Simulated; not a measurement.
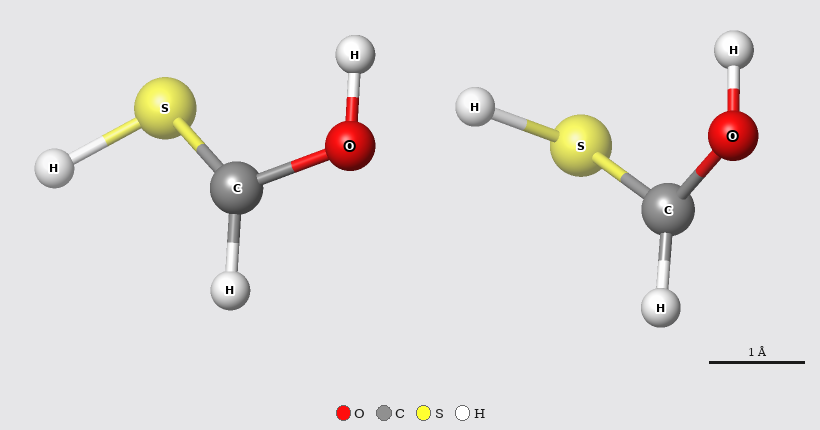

Two geometries of CH$_{3}$OS (multiplicity 2), drawn at one scale. One is the start of a relaxation, the other its converged end. The picture is a ball-and-stick view, seen from a free direction.

Level of theory: UKS PBE0-D4/def2-TZVP. Settings: force threshold 0.005 eV/Å; at most 200 steps.

Which of the two is the end point?

Answer. The right one is the relaxed one. The atom that moves furthest after the best rigid fit is an H atom (0.75 Å). By element the largest moves are H 0.75 Å, S 0.45 Å, C 0.41 Å, O 0.34 Å. Near-neighbour distances that change, for instance: C–S 1.751 → 1.721 Å, H–S 1.331 → 1.360 Å, C–O 1.354 → 1.350 Å. Among the angles between lasting bonds that change: S–C–H 116.9° → 123.2°, C–S–H 95.2° → 100.7°, O–C–S 118.4° → 121.7°. Over 12 accepted moves (16 points after the start) the energy falls by 11.9 kJ/mol. The largest force component goes from 0.4 to 0.0023 eV/Å. The line search rejected the trial steps at points 2, 6, 10, 14 of the run, counted from 0. Cost: 24 s on 2 threads of Intel Xeon 6975P-C (shared host).
